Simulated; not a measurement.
**AlH3O3···PH3: density, localisation and related maps**

Input file:

```
crystal:
  periodic: [false, false, false]
  atoms:
    - { symbol: Al, position_ang: [0.0, 0.0, 0.0] }
    - { symbol: O, position_ang: [0.0, 0.0, 2.13] }
    - { symbol: H, position_ang: [-0.9095, -0.2814, 2.4671] }
    - { symbol: O, position_ang: [1.5415, 0.0, -0.89] }
    - { symbol: H, position_ang: [1.8414, -0.9519, -1.0449] }
    - { symbol: O, position_ang: [-1.5415, 0.0, -0.89] }
    - { symbol: H, position_ang: [-2.0512, -0.8467, -0.6815] }
    - { symbol: P, position_ang: [0.1156, 2.4456, 0.8135] }
    - { symbol: H, position_ang: [0.6761, 2.4854, 2.1176] }
    - { symbol: H, position_ang: [0.927, 3.2022, -0.0729] }
    - { symbol: H, position_ang: [0.0596, 1.2596, 1.9613] }
basis:
  gaussian: { orbitals: cc-pVDZ }
hamiltonian:
  xc: pbe
  dispersion: d4
relax:
  f_tol: 0.15
  max_steps: 25
  restrain:
    - { distance: [0, 7], at: 3.48, k: 30.0 }
    - { distance: [10, 1], at: 2.21, k: 30.0 }
    - { distance: [0, 1], at: 1.78, k: 30.0 }
    - { distance: [10, 7], at: 1.42, k: 30.0 }
output:
  orbitals: {}
```

Command:

```sh
dft run input.yaml --threads 2 --pin off --max-ram 3072MiB --backend cpu --events-out ev --progress --plain --runs-dir out
```

The fields are those of the run's last geometry, not of the input's.

The calculation used RKS PBE-D4/cc-pVDZ.

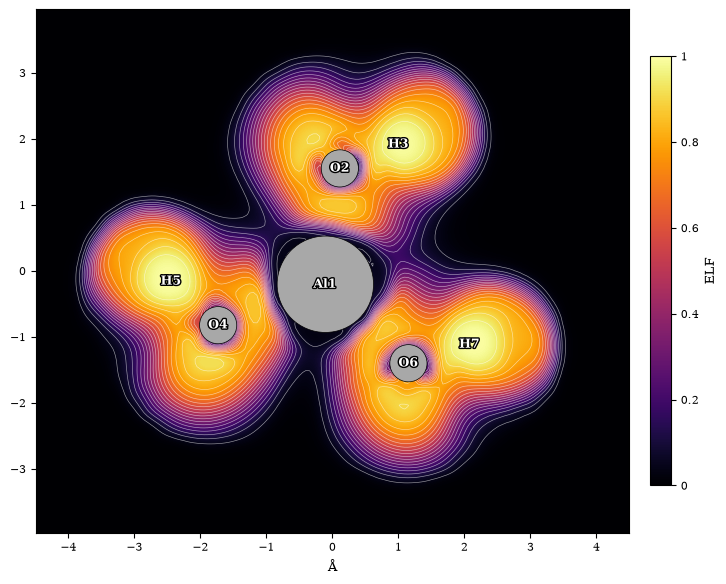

Figure 1. Electron localisation function on the plane of atoms Al1, O4 and H5. Grey discs cover the atomic cores.

**Interpret the plot.**

The plane passes through Al, O and H nuclei. Al–O (1.74 Å): the ELF peaks at about 0.85 in the valence shell of O, 0.7 Å from its nucleus, and is about 0.35 at the midpoint. O–H (0.97 Å): the ELF climbs to about 1 towards the hydrogen, as it does in any bond to H (an ordinary covalent bond to hydrogen). The ELF also peaks beside O6, O4 and O2, away from the bonds: lone-pair regions.

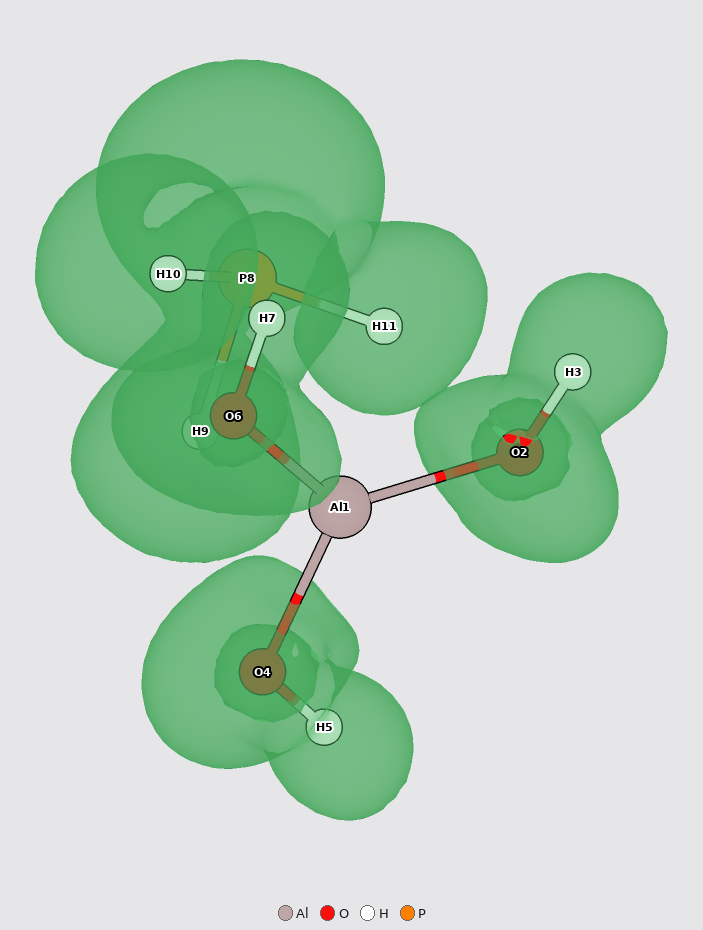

Figure 2. Isosurface of the ELF at 0.75 (green), seen at an oblique angle. Only the valence region is drawn (cores and ρ < 0.01 e/Å³ removed).

**Describe the localisation domains.**

At this value the surface marks out three joined regions spread over several atoms (H, O), in which their bonds and any lone pairs are merged and one joined region spread over several atoms (H, P), in which their bonds and any lone pairs are merged.


Al1···H11 (2.65 Å): the ELF climbs to about 1 towards the hydrogen.

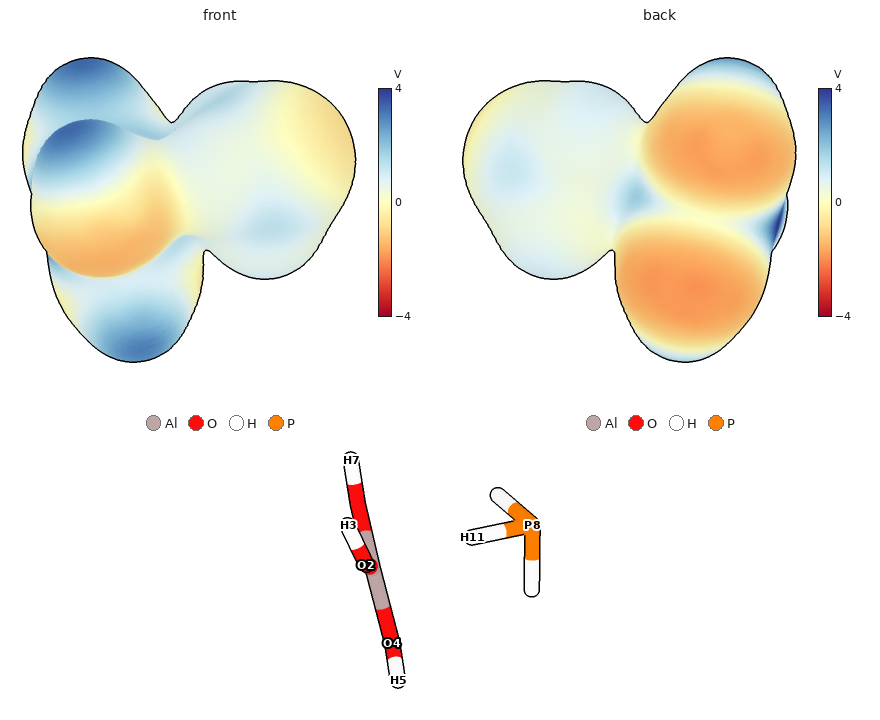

Figure 3. The electrostatic potential painted on the density surface at 0.004 e/bohr³, seen from the front and from behind; the colour scale runs from red (negative) to blue (positive). The bare structure is drawn below in the same view.

**Where is the surface potential most negative and most positive?**

The most negative region (about −1.9 V) lies over O4, the most positive (about +3.6 V) over Al1. O4 is a likely acceptor of a hydrogen bond.

Cost: the PBE-D4/cc-pVDZ relaxation behind this (11 atoms in its input) needed 53 s of wall time on 2 threads of Arm Neoverse V2, with a peak memory of 0.16 GiB. The host was shared, so the time is rough. The program was a development build.
